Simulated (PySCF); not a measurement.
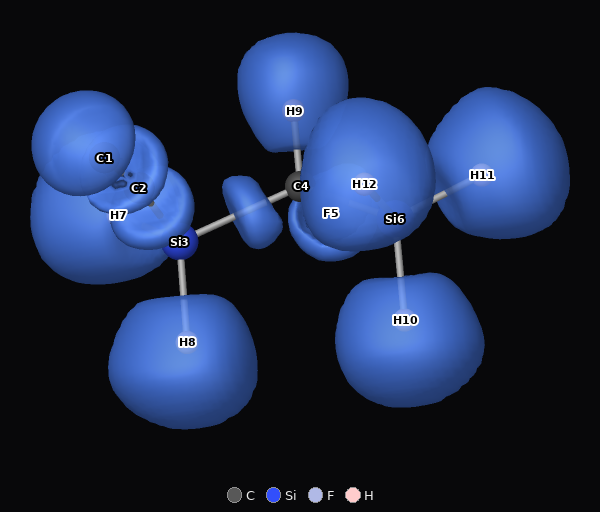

Figure. C3H6FSi2 (doublet). Isosurface of the ELF at 0.85 (blue), seen from one side. Only the valence region is drawn (cores and ρ < 0.01 e/Å³ removed).

Geometry: GFN2-xTB.

Theory: PySCF 2.14.0, density-fitted response routines, UKS B3LYP, pcH-1 on C F H Si, non-relativistic, mean-field spin-orbit, GIAO.

```xyz
12

C    -1.7750    2.6965   -0.7358
C    -1.5848    1.5606   -0.3983
Si   -1.4989   -0.2053    0.1992
C     0.2274   -0.7695   -0.4439
F     0.3058   -2.1479   -0.2018
Si    1.7800    0.0610    0.3279
H    -2.5638   -1.0020   -0.4160
H    -1.5469   -0.2504    1.6624
H     0.2586   -0.6754   -1.5350
H     1.7191   -0.1461    1.7743
H     2.9598   -0.5975   -0.2314
H     1.7200    1.4753   -0.0276
```

> Describe the localisation domains.

The ELF exceeds this value in one region between bonded C–C atoms (shared pairs), three regions between bonded C–Si atoms (shared pairs), six regions around hydrogen nuclei, one lobe on C, pointing away from the bonds (non-bonding electrons) and one region wrapped around F (its lone pairs, merged into a ring or cap). Profiles from the grid: C–C (1.20 Å): the ELF peaks at about 0.85 between the atoms (a multiple bond). C–F (1.40 Å): the ELF peaks at about 0.85 between the atoms: a shared but strongly polarised pair.

The PySCF run behind this (12 atoms in its input) needed 64 s (wall time) on one thread of Arm Neoverse V1, with a peak memory of 0.79 GiB. The host was shared, so the time is rough.
